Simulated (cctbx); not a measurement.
# Structure factors of KMgH₃: free atoms against the crystal

KMgH₃ in the cubic space group Pm3̄m, a = 4.018 Å. Static structure factors of the conventional cell, from a PBE density from GPAW (a 550 eV cutoff and 6 × 6 × 6 k-points), are set against those of free spherical atoms at the same places. The geometry is the one relaxed with PBE. The right panel gives the relative changes of the structure factors for X-rays and for electrons, without the weakest reflections.

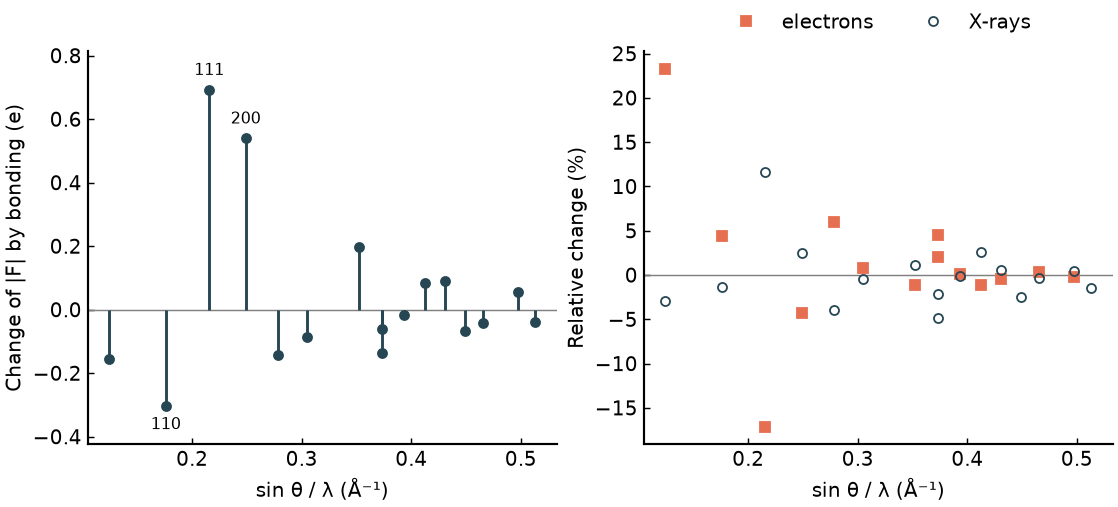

Among the reflections shown the largest change is on 111: |F| goes from 5.94 to 6.64 e, a change of +11.7 %. Past 0.35 Å⁻¹ no reflection shown changes by more than 0.20 e. Bonding rearranges the outer electrons, which are spread out and therefore scatter to small angles alone. Electrons feel the nuclei and the electrons together, and at low angles the two nearly cancel, so the same change of density weighs more: for electrons the structure factor of 100 changes by 23.3 %, for X-rays by −2.9 %.

| reflection | d (Å) | free atoms (e) | crystal (e) | change (e) |
| --- | --- | --- | --- | --- |
| 100 | 4.018 | 5.33 | 5.17 | −0.156 |
| 110 | 2.841 | 23.03 | 22.73 | −0.303 |
| 111 | 2.320 | 5.94 | 6.64 | 0.693 |
| 200 | 2.009 | 21.32 | 21.86 | 0.540 |
| 210 | 1.797 | 3.57 | 3.43 | −0.142 |
| 211 | 1.640 | 18.02 | 17.93 | −0.087 |
| 220 | 1.421 | 17.13 | 17.32 | 0.196 |
| 221 | 1.339 | 2.87 | 2.81 | −0.061 |

The run says nothing on whether this crystal structure is the stable one.

Unless a measurement is named, the values are calculated.

Wall times in the study that this comes from, which may hold more runs than are used here (KMgH3), on shared hosts:

| program | run | level | atoms | k-mesh | cutoff | hardware | wall time |
| --- | --- | --- | --- | --- | --- | --- | --- |
| GPAW | SCF and density | PBE | 5 | 6×6×6 | 550 eV | 4 MPI ranks of Intel Xeon Platinum 8375C at 2.90GHz (Ice Lake) | 7.2 s |
| cctbx | structure factors | – | – | – | – | 1 thread of Intel Xeon Platinum 8375C at 2.90GHz (Ice Lake) | 0.22 s |

Each time is that of one step. Some steps read the files of earlier runs, which need not all be listed here.
